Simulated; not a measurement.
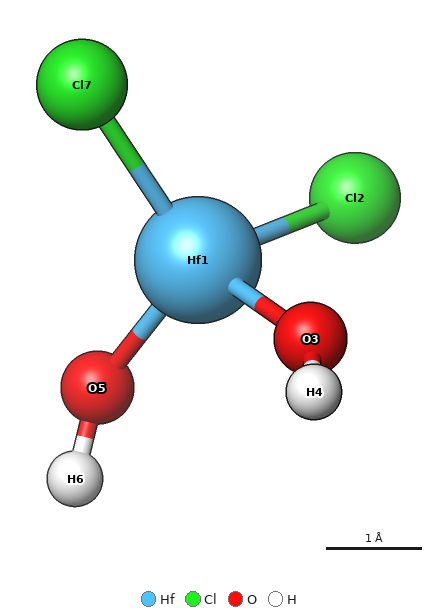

*The input geometry (ball-and-stick view, seen at a tilt; atoms are numbered from 1 in the order of the input). Sticks mark near contacts.*

Bond lengths as drawn: Cl–Hf 2.34 to 2.35 Å, Hf–O 1.93 to 2.00 Å and H–O 0.97 to 0.99 Å.

HfH$_{2}$Cl$_{2}$O$_{2}$: molecular dynamics (part 1 of 2)

- system: HfH$_{2}$Cl$_{2}$O$_{2}$
- method: RKS PBE-D4/def2-SVP

One setting was made poor on purpose. It belongs to a series of runs on one base structure; here: dynamics from the last frame of an earlier run. Figures and captions count atoms from 1; the log counts them from 0 in places.

**The program's output**
```
Engine: dft, x86_64-unknown-linux-gnu
Functional definition: PBE
  parameter kappa = 0.804
  parameter beta = 0.06672455060314922
  exchange = pbe_x(kappa = kappa, mu = beta*pi^2/3)
  correlation = pbe_c(beta = beta)
1106 factors; their error is unknown
mean field evaluation 1: about -30449.2180 eV, gradient 8.3e1 eV
mean field evaluation 2: about -30259.6471 eV, gradient 2.8e2 eV
mean field evaluation 4: about -30460.6489 eV, gradient 2.0e1 eV
mean field evaluation 8: about -30461.7028 eV, gradient 2.9e-1 eV
mean field evaluation 16: about -30461.6208 eV, gradient 1.1e-4 eV
mean field -30461.62081424 eV, -1119.4439172952 hartree, gradient 4.9e-5 eV, S^2 0.000000; 0 other end points of the search recorded, 0 dependent functions left out
the calculation of the forces begins
reference -30461.62089063 eV, -1119.4439201024 hartree; 32, 32 occupied and 74, 74 virtual orbitals, 1106 factors
md step     0: t =     0.00 fs  T =   428.6 K  F+E_penalty+E_count = -30461.78822672 eV  E_kin = 0.387780 eV  (30 SCF iters)
these checks for a lower state are left out or cut short: starts, cluster_reference, orbital_swaps, neighbouring_geometries, increment
1106 factors; their error is unknown
mean field -30461.62389782 eV, -1119.4440306145 hartree, gradient 1.8e-5 eV, S^2 0.000000; 0 other end points of the search recorded, 0 dependent functions left out
[... from here on the field's lines of each further geometry are left out, up to the last ...]
md step     1: t =     2.00 fs  T =   522.8 K  F+E_penalty+E_count = -30461.79150060 eV  E_kin = 0.473070 eV  (31 SCF iters, 5 dispersion substeps)
md step     2: t =     4.00 fs  T =   511.7 K  F+E_penalty+E_count = -30461.84109233 eV  E_kin = 0.462996 eV  (31 SCF iters, 5 dispersion substeps)
md step     3: t =     6.00 fs  T =   511.9 K  F+E_penalty+E_count = -30461.82214536 eV  E_kin = 0.463177 eV  (31 SCF iters, 5 dispersion substeps)
md step     4: t =     8.00 fs  T =   571.3 K  F+E_penalty+E_count = -30461.86647180 eV  E_kin = 0.516894 eV  (31 SCF iters, 5 dispersion substeps)
md step     5: t =    10.00 fs  T =   549.2 K  F+E_penalty+E_count = -30461.83794581 eV  E_kin = 0.496905 eV  (30 SCF iters, 5 dispersion substeps)
md step     6: t =    12.00 fs  T =   549.1 K  F+E_penalty+E_count = -30461.88988553 eV  E_kin = 0.496846 eV  (30 SCF iters, 5 dispersion substeps)
md step     7: t =    14.00 fs  T =   557.8 K  F+E_penalty+E_count = -30461.87591565 eV  E_kin = 0.504746 eV  (30 SCF iters, 5 dispersion substeps)
md step     8: t =    16.00 fs  T =   637.9 K  F+E_penalty+E_count = -30461.89027607 eV  E_kin = 0.577214 eV  (30 SCF iters, 5 dispersion substeps)
md step     9: t =    18.00 fs  T =   602.5 K  F+E_penalty+E_count = -30461.86903202 eV  E_kin = 0.545174 eV  (28 SCF iters, 5 dispersion substeps)
md step    10: t =    20.00 fs  T =   598.6 K  F+E_penalty+E_count = -30461.87134348 eV  E_kin = 0.541645 eV  (31 SCF iters, 5 dispersion substeps)
md step    11: t =    22.00 fs  T =   556.5 K  F+E_penalty+E_count = -30461.84877187 eV  E_kin = 0.503493 eV  (30 SCF iters, 5 dispersion substeps)
md step    12: t =    24.00 fs  T =   425.7 K  F+E_penalty+E_count = -30461.80480353 eV  E_kin = 0.385225 eV  (30 SCF iters, 5 dispersion substeps)
md step    13: t =    26.00 fs  T =   330.3 K  F+E_penalty+E_count = -30461.79217796 eV  E_kin = 0.298867 eV  (30 SCF iters, 5 dispersion substeps)
md step    14: t =    28.00 fs  T =   369.9 K  F+E_penalty+E_count = -30461.74662290 eV  E_kin = 0.334687 eV  (30 SCF iters, 5 dispersion substeps)
md step    15: t =    30.00 fs  T =   370.6 K  F+E_penalty+E_count = -30461.75741681 eV  E_kin = 0.335300 eV  (30 SCF iters, 5 dispersion substeps)
md step    16: t =    32.00 fs  T =   395.0 K  F+E_penalty+E_count = -30461.73845166 eV  E_kin = 0.357410 eV  (30 SCF iters, 5 dispersion substeps)
md step    17: t =    34.00 fs  T =   479.8 K  F+E_penalty+E_count = -30461.73788635 eV  E_kin = 0.434141 eV  (31 SCF iters, 5 dispersion substeps)
md step    18: t =    36.00 fs  T =   490.4 K  F+E_penalty+E_count = -30461.73420072 eV  E_kin = 0.443695 eV  (31 SCF iters, 5 dispersion substeps)
md step    19: t =    38.00 fs  T =   570.6 K  F+E_penalty+E_count = -30461.76063573 eV  E_kin = 0.516309 eV  (49 SCF iters, 5 dispersion substeps)
md step    20: t =    40.00 fs  T =   443.8 K  F+E_penalty+E_count = -30461.72568389 eV  E_kin = 0.401523 eV  (30 SCF iters, 5 dispersion substeps)
md step    21: t =    42.00 fs  T =   517.3 K  F+E_penalty+E_count = -30461.75509362 eV  E_kin = 0.468037 eV  (31 SCF iters, 5 dispersion substeps)
md step    22: t =    44.00 fs  T =   397.8 K  F+E_penalty+E_count = -30461.71798571 eV  E_kin = 0.359940 eV  (31 SCF iters, 5 dispersion substeps)
md step    23: t =    46.00 fs  T =   392.4 K  F+E_penalty+E_count = -30461.74157222 eV  E_kin = 0.355096 eV  (30 SCF iters, 5 dispersion substeps)
md step    24: t =    48.00 fs  T =   312.6 K  F+E_penalty+E_count = -30461.68632115 eV  E_kin = 0.282817 eV  (30 SCF iters, 5 dispersion substeps)
md step    25: t =    50.00 fs  T =   363.9 K  F+E_penalty+E_count = -30461.74228352 eV  E_kin = 0.329277 eV  (31 SCF iters, 5 dispersion substeps)
md step    26: t =    52.00 fs  T =   362.0 K  F+E_penalty+E_count = -30461.67197547 eV  E_kin = 0.327536 eV  (30 SCF iters, 5 dispersion substeps)
md step    27: t =    54.00 fs  T =   360.0 K  F+E_penalty+E_count = -30461.74438929 eV  E_kin = 0.325764 eV  (30 SCF iters, 5 dispersion substeps)
md step    28: t =    56.00 fs  T =   291.8 K  F+E_penalty+E_count = -30461.67064502 eV  E_kin = 0.264054 eV  (29 SCF iters, 5 dispersion substeps)
md step    29: t =    58.00 fs  T =   377.3 K  F+E_penalty+E_count = -30461.72721860 eV  E_kin = 0.341431 eV  (30 SCF iters, 5 dispersion substeps)
md step    30: t =    60.00 fs  T =   289.8 K  F+E_penalty+E_count = -30461.64531715 eV  E_kin = 0.262250 eV  (30 SCF iters, 5 dispersion substeps)
md step    31: t =    62.00 fs  T =   323.1 K  F+E_penalty+E_count = -30461.71358454 eV  E_kin = 0.292349 eV  (30 SCF iters, 5 dispersion substeps)
md step    32: t =    64.00 fs  T =   283.3 K  F+E_penalty+E_count = -30461.63498810 eV  E_kin = 0.256309 eV  (30 SCF iters, 5 dispersion substeps)
md step    33: t =    66.00 fs  T =   383.2 K  F+E_penalty+E_count = -30461.72765843 eV  E_kin = 0.346738 eV  (31 SCF iters, 5 dispersion substeps)
md step    34: t =    68.00 fs  T =   351.0 K  F+E_penalty+E_count = -30461.68378021 eV  E_kin = 0.317570 eV  (31 SCF iters, 5 dispersion substeps)
md step    35: t =    70.00 fs  T =   483.4 K  F+E_penalty+E_count = -30461.74911180 eV  E_kin = 0.437349 eV  (30 SCF iters, 5 dispersion substeps)
md step    36: t =    72.00 fs  T =   492.0 K  F+E_penalty+E_count = -30461.69384911 eV  E_kin = 0.445145 eV  (30 SCF iters, 5 dispersion substeps)
md step    37: t =    74.00 fs  T =   564.2 K  F+E_penalty+E_count = -30461.72617461 eV  E_kin = 0.510481 eV  (30 SCF iters, 5 dispersion substeps)
md step    38: t =    76.00 fs  T =   579.9 K  F+E_penalty+E_count = -30461.66188542 eV  E_kin = 0.524745 eV  (30 SCF iters, 5 dispersion substeps)
md step    39: t =    78.00 fs  T =   506.1 K  F+E_penalty+E_count = -30461.62134277 eV  E_kin = 0.457919 eV  (36 SCF iters, 5 dispersion substeps)
the calculation of the forces begins
reference -30461.35912971 eV, -1119.4343005659 hartree; 32, 32 occupied and 74, 74 virtual orbitals, 1106 factors
1106 factors; their error is unknown
mean field -30461.35905371 eV, -1119.4342977731 hartree, gradient 1.1e-5 eV, S^2 0.000000; 1 other end points of the search recorded, 0 dependent functions left out
the calculation of the forces begins
reference -30461.35912971 eV, -1119.4343005659 hartree; 32, 32 occupied and 74, 74 virtual orbitals, 1106 factors
md step    40: t =    80.00 fs  T =   440.3 K  F+E_penalty+E_count = -30461.53168332 eV  E_kin = 0.398365 eV  (49 SCF iters, 5 dispersion substeps)
```

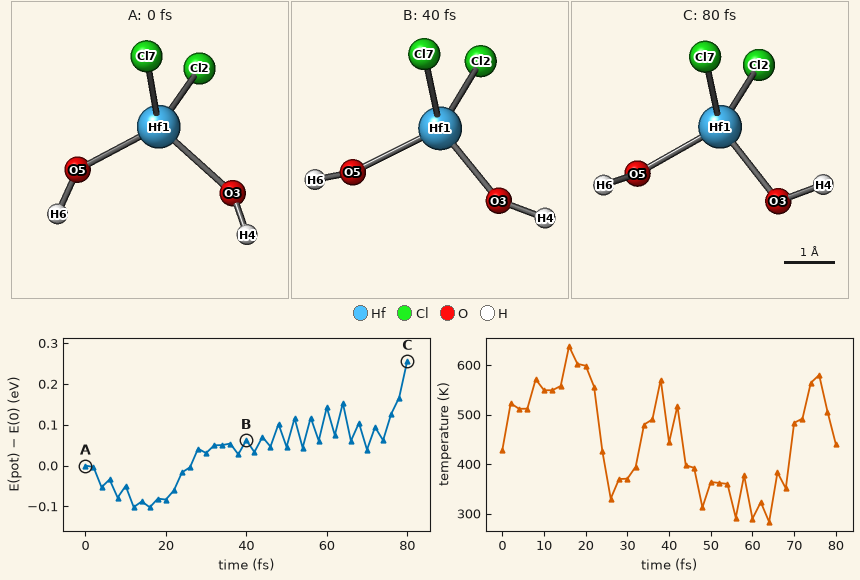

*Frames of the molecular dynamics (ball-and-stick, seen at a tilt) above the curves, on which the letters mark them.*

The trajectory kept here has 41 frames over 80 fs. The temperature starts at 429 K, ranges from 283 to 638 K and averages 405 K over the second half. The potential energy ends 0.257 eV above its first value. After an unweighted best fit of the last frame on the first, the root-mean-square displacement is 0.52 Å.

```
Total energy: -30461.53175932 eV, -1119.4406445872 hartree
Atom 0 at    -0.236510    -0.104481    -0.023314 Å, force    -0.440467     0.193477    -0.712193 eV/Å
Atom 1 at    -0.069060     0.096697     2.272029 Å, force     0.061584     0.275553     1.256285 eV/Å
Atom 2 at     1.494591     0.075387    -0.853561 Å, force     1.840430    -2.108574     0.343291 eV/Å
Atom 3 at     2.083993    -0.734379    -0.623560 Å, force    -0.738635     1.688441    -0.576188 eV/Å
Atom 4 at    -1.195630     1.170670    -1.064961 Å, force    -0.929709     0.509773    -0.810688 eV/Å
Atom 5 at    -1.710290     1.102932    -1.904836 Å, force     0.349940     0.233956     0.672892 eV/Å
Atom 6 at    -1.310247    -2.100144    -0.532665 Å, force    -0.143144    -0.792625    -0.173398 eV/Å
Dipole moment:     0.069762    -0.074380    -0.323994 e Å
```

**Trajectory as extended XYZ (Å, eV, eV/Å), 41 frames, from step=0 to step=40**
```
7
Properties=species:S:1:pos:R:3:forces:R:3 step=0 time_fs=0.0 energy=-30461.78823 temperature=428.6
Hf   -0.2284   -0.2464   -0.1403    2.2281   0.4213  -0.2165
Cl    0.1069    0.1900    2.1305   -0.1452   0.0248   0.4245
O     1.6886   -0.2727   -0.7248   -1.5824  -0.0481  -0.0252
H     2.2976   -0.2618   -1.4844   -0.1283  -0.0301   0.2056
O    -1.1440    1.2857   -0.8643    0.1068   0.6141  -0.8670
H    -1.0364    2.0406   -1.4936   -0.2187  -0.6387   0.6417
Cl   -1.3400   -2.2888   -0.4619   -0.2603  -0.3432  -0.1631
7
Properties=species:S:1:pos:R:3:forces:R:3 step=1 time_fs=2.0 energy=-30461.79150 temperature=522.8
Hf   -0.2277   -0.2492   -0.1405    2.2094   0.4447   0.1903
Cl    0.1110    0.1961    2.1453   -0.1718  -0.0246   0.2041
O     1.6736   -0.2574   -0.7329   -1.2154  -0.0715  -0.2807
H     2.2904   -0.2303   -1.4917   -0.2657  -0.0401   0.3933
O    -1.1456    1.2708   -0.8591    0.0185   1.3462  -1.3799
H    -1.0574    2.0469   -1.4907   -0.2531  -1.1749   1.0604
Cl   -1.3421   -2.2790   -0.4717   -0.3218  -0.4798  -0.1874
7
Properties=species:S:1:pos:R:3:forces:R:3 step=2 time_fs=4.0 energy=-30461.84109 temperature=511.7
Hf   -0.2259   -0.2510   -0.1402    2.0692   0.5712   0.5348
Cl    0.1136    0.1994    2.1618   -0.1963  -0.0725  -0.0148
O     1.6576   -0.2413   -0.7419   -1.4635  -0.1254   0.1919
H     2.2816   -0.2058   -1.4752    0.2158  -0.0152  -0.1530
O    -1.1508    1.2607   -0.8577   -0.1662  -0.4363   0.0661
H    -1.0939    2.0060   -1.4514   -0.0924   0.6731  -0.4179
Cl   -1.3461   -2.2672   -0.4813   -0.3666  -0.5948  -0.2070
7
Properties=species:S:1:pos:R:3:forces:R:3 step=3 time_fs=6.0 energy=-30461.82214 temperature=511.9
Hf   -0.2238   -0.2513   -0.1399    1.8924   0.7274   0.8192
Cl    0.1140    0.1994    2.1777   -0.2130  -0.1081  -0.1945
O     1.6413   -0.2229   -0.7502   -1.2431  -0.1644   0.1383
H     2.2849   -0.1821   -1.4645    0.2603  -0.0076  -0.1751
O    -1.1551    1.2513   -0.8595   -0.1784  -1.6245   0.9887
H    -1.1395    1.9873   -1.4265   -0.1018   1.8981  -1.3462
Cl   -1.3505   -2.2536   -0.4880   -0.4165  -0.7210  -0.2305
7
Properties=species:S:1:pos:R:3:forces:R:3 step=4 time_fs=8.0 energy=-30461.86647 temperature=571.3
Hf   -0.2217   -0.2507   -0.1397    1.7360   0.7931   1.1094
Cl    0.1119    0.1971    2.1948   -0.2229  -0.1327  -0.3492
O     1.6242   -0.2039   -0.7582   -0.3160  -0.1639  -0.5886
H     2.3036   -0.1664   -1.4627   -0.3516  -0.0365   0.4694
O    -1.1587    1.2369   -0.8613   -0.3193   1.0701  -0.9712
H    -1.1955    2.0304   -1.4461   -0.0573  -0.6819   0.5866
Cl   -1.3543   -2.2407   -0.4939   -0.4688  -0.8482  -0.2564
7
Properties=species:S:1:pos:R:3:forces:R:3 step=5 time_fs=10.0 energy=-30461.83795 temperature=549.2
Hf   -0.2190   -0.2493   -0.1390    1.5288   0.8244   1.3848
Cl    0.1093    0.1934    2.2137   -0.2322  -0.1545  -0.5152
O     1.6085   -0.1865   -0.7664    0.2208  -0.1923  -0.8683
H     2.3198   -0.1654   -1.4482   -0.5909  -0.0245   0.6673
O    -1.1659    1.2220   -0.8659   -0.5285   1.9217  -1.4841
H    -1.2535    2.0430   -1.4437    0.0928  -1.4509   1.0864
Cl   -1.3577   -2.2302   -0.4981   -0.4908  -0.9239  -0.2710
7
Properties=species:S:1:pos:R:3:forces:R:3 step=6 time_fs=12.0 energy=-30461.88989 temperature=549.1
Hf   -0.2157   -0.2464   -0.1378    1.2626   0.8575   1.5834
Cl    0.1085    0.1881    2.2317   -0.2395  -0.1690  -0.6722
O     1.5957   -0.1715   -0.7760   -0.2689  -0.2318  -0.2530
H     2.3172   -0.1704   -1.4164    0.1449   0.0076  -0.0184
O    -1.1753    1.2098   -0.8754   -0.3821   0.5911  -0.4980
H    -1.3105    2.0149   -1.3997   -0.0406  -0.1186   0.1290
Cl   -1.3603   -2.2225   -0.4981   -0.4763  -0.9369  -0.2708
7
Properties=species:S:1:pos:R:3:forces:R:3 step=7 time_fs=14.0 energy=-30461.87592 temperature=557.8
Hf   -0.2113   -0.2421   -0.1357    0.8568   0.9137   1.6723
Cl    0.1080    0.1808    2.2464   -0.2362  -0.1698  -0.7736
O     1.5823   -0.1594   -0.7855   -0.3461  -0.2344  -0.0314
H     2.3202   -0.1779   -1.3924    0.5200   0.0104  -0.3210
O    -1.1851    1.2005   -0.8880   -0.0038  -0.8984   0.4280
H    -1.3707    2.0012   -1.3442   -0.3510   1.2919  -0.7140
Cl   -1.3620   -2.2160   -0.4971   -0.4397  -0.9134  -0.2604
7
Properties=species:S:1:pos:R:3:forces:R:3 step=8 time_fs=16.0 energy=-30461.89028 temperature=637.9
Hf   -0.2069   -0.2370   -0.1329    0.4101   0.9517   1.7624
Cl    0.1071    0.1717    2.2619   -0.2293  -0.1645  -0.8570
O     1.5682   -0.1487   -0.7932    0.7160  -0.2656  -0.6808
H     2.3391   -0.1904   -1.3843   -0.1859   0.0473   0.2296
O    -1.1949    1.1897   -0.9014   -0.4805   0.9813  -0.5188
H    -1.4436    2.0414   -1.3205    0.1750  -0.6563   0.3152
Cl   -1.3634   -2.2093   -0.4966   -0.4053  -0.8940  -0.2506
7
Properties=species:S:1:pos:R:3:forces:R:3 step=9 time_fs=18.0 energy=-30461.86903 temperature=602.5
Hf   -0.2032   -0.2322   -0.1296   -0.0291   1.0473   1.8072
Cl    0.1056    0.1605    2.2789   -0.2266  -0.1616  -0.9587
O     1.5573   -0.1393   -0.7991    1.3116  -0.3144  -0.9568
H     2.3533   -0.2160   -1.3655   -0.5032   0.1018   0.4282
O    -1.2060    1.1821   -0.9182   -0.5382   1.1941  -0.4762
H    -1.5040    2.0526   -1.2823    0.3470  -1.0092   0.3930
Cl   -1.3650   -2.2032   -0.4970   -0.3615  -0.8581  -0.2366
7
Properties=species:S:1:pos:R:3:forces:R:3 step=10 time_fs=20.0 energy=-30461.87134 temperature=598.6
Hf   -0.1994   -0.2282   -0.1261   -0.4884   1.2630   1.7325
Cl    0.1024    0.1489    2.2945   -0.2233  -0.1626  -1.0597
O     1.5515   -0.1319   -0.8036    0.8227  -0.2661  -0.5291
H     2.3528   -0.2578   -1.3243    0.1564   0.0539  -0.0429
O    -1.2196    1.1814   -0.9366    0.1701  -0.4531   0.2883
H    -1.5518    2.0342   -1.2197   -0.1339   0.3638  -0.1735
Cl   -1.3667   -2.1982   -0.4987   -0.3037  -0.7990  -0.2156
7
Properties=species:S:1:pos:R:3:forces:R:3 step=11 time_fs=22.0 energy=-30461.84877 temperature=556.5
Hf   -0.1954   -0.2240   -0.1227   -0.9452   1.4613   1.6214
Cl    0.0990    0.1395    2.3076   -0.2166  -0.1644  -1.1396
O     1.5470   -0.1257   -0.8084    0.8124  -0.2421  -0.4594
H     2.3649   -0.3055   -1.2789    0.3153   0.0310  -0.1454
O    -1.2323    1.1837   -0.9540    0.3736  -0.6468   0.4386
H    -1.6174    2.0384   -1.1606   -0.1051   0.2786  -0.1279
Cl   -1.3691   -2.1946   -0.5011   -0.2344  -0.7175  -0.1878
7
Properties=species:S:1:pos:R:3:forces:R:3 step=12 time_fs=24.0 energy=-30461.80480 temperature=425.7
Hf   -0.1913   -0.2194   -0.1190   -1.3993   1.5185   1.5499
Cl    0.0959    0.1312    2.3180   -0.2044  -0.1608  -1.1837
O     1.5405   -0.1189   -0.8146    2.3094  -0.5741  -1.1596
H     2.4014   -0.3561   -1.2454   -0.9887   0.3760   0.5030
O    -1.2417    1.1847   -0.9687    0.0901   0.0757   0.3899
H    -1.6805    2.0489   -1.1161    0.3454  -0.6250   0.0552
Cl   -1.3725   -2.1928   -0.5040   -0.1525  -0.6104  -0.1548
7
Properties=species:S:1:pos:R:3:forces:R:3 step=13 time_fs=26.0 energy=-30461.79218 temperature=330.3
Hf   -0.1879   -0.2148   -0.1151   -1.8075   1.5263   1.4938
Cl    0.0912    0.1221    2.3270   -0.1892  -0.1530  -1.2183
O     1.5343   -0.1118   -0.8217    2.2288  -0.5436  -1.0354
H     2.3986   -0.3838   -1.2090   -0.7419   0.3520   0.3267
O    -1.2492    1.1874   -0.9796    0.4299  -0.4652   0.5785
H    -1.7079    2.0372   -1.0850    0.1455  -0.2250  -0.0209
Cl   -1.3768   -2.1920   -0.5058   -0.0656  -0.4916  -0.1245
7
Properties=species:S:1:pos:R:3:forces:R:3 step=14 time_fs=28.0 energy=-30461.74662 temperature=369.9
Hf   -0.1858   -0.2099   -0.1109   -2.0998   1.5143   1.4177
Cl    0.0843    0.1128    2.3363   -0.1740  -0.1440  -1.2621
O     1.5300   -0.1037   -0.8307   -0.2265   0.2498   0.0273
H     2.3537   -0.3843   -1.1692    1.7791  -0.4508  -0.7490
O    -1.2546    1.1920   -0.9881    0.9882  -1.3705   0.7580
H    -1.7186    2.0235   -1.0596   -0.2948   0.5572  -0.0972
Cl   -1.3824   -2.1922   -0.5067    0.0277  -0.3560  -0.0947
```

Run time: the PBE-D4/def2-SVP dynamics run behind this (7 atoms in its input) took 1.9 min (wall time) on 2 threads of Intel Xeon Platinum 8259CL (Skylake/Cascade Lake), with a peak memory of 0.23 GiB. Launch command: `dft run input.yaml --threads 2 --pin off --max-ram 3072MiB --backend cpu --events-out ev --progress --plain --runs-dir out`. The host was shared, so the time is rough. The program was a development build.
